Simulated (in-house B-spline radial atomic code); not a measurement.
The Nd²⁺ ion; electrons: [Xe] 4f4 (high spin). It is put inside a hard spherical wall of varying radius. All numbers are computed, not measured: non-relativistic PBE, spin-polarised, spherical fractional occupations, point nucleus, hard spherical wall, basis-set limit (an in-house B-spline radial code). Wanted, and plotted below: the energy of other fillings against the starting one at the same radius, on a scale that is linear within ±10 eV and logarithmic beyond.

Against 4f4: 4d10 4f5 5s2 5p5 lies 15.7 eV above it at 9.2 bohr and crosses it between 2.23 and 1.9 bohr, ending at −59.9 eV at 1.53 bohr; 4d10 4f4 5s2 5p5 5f1 lies 31.2 eV above it at 9.2 bohr and never crosses it, ending at 124.8 eV at 1.53 bohr. At the tightest wall the lowest of the fillings run is 4d10 4f5 5s2 5p5; others weren't tried.

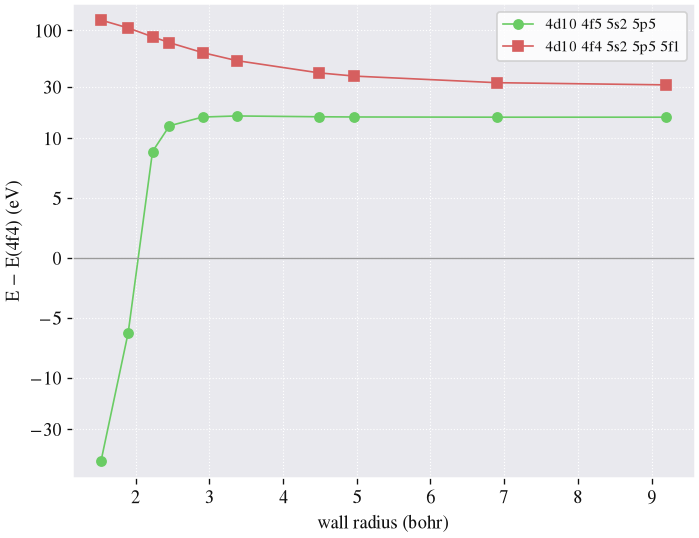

Timing: 30 timed runs behind this needed 0.11 to 0.2 s of wall time each (median 0.15 s), on one thread (processor not recorded).
